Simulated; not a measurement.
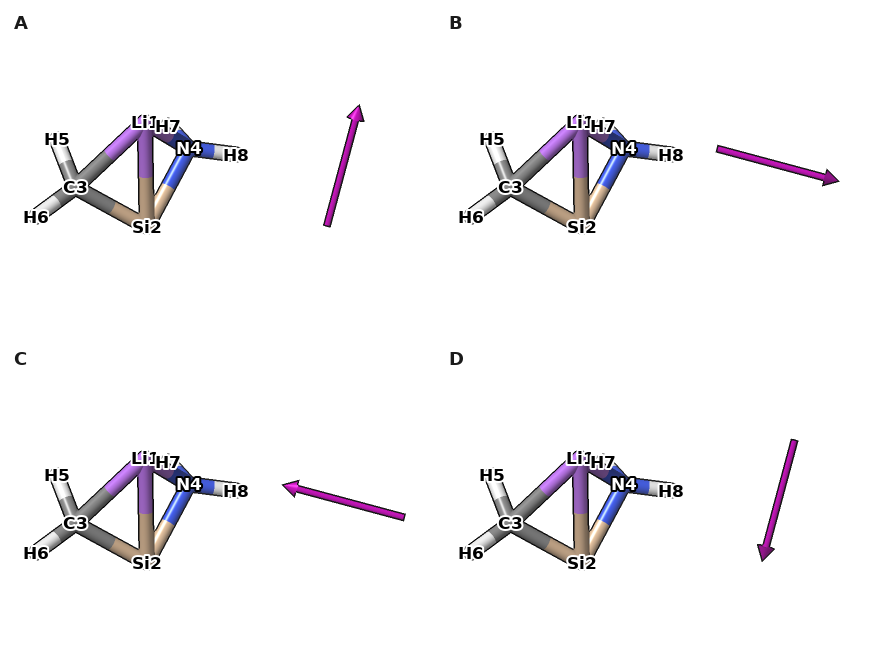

The same molecule four times, each with an arrow. The geometry was computed by an optimisation with PBE-D4/def2-SVP. No frequency run is at hand to confirm it as a minimum. Method: RKS PBE-D4/def2-SVP.

Question: Which arrow points along the dipole moment, from the negative to the positive end?

Answer: A. The dipole moment is 4.85 D; it points from the side of H6 to the side of Li1 (the outermost atoms at the two ends).

Timing: the run behind this (8 atoms in its input) took 11 s on 2 threads of Intel Xeon Platinum 8488C. The host was shared, and the program was a development build.
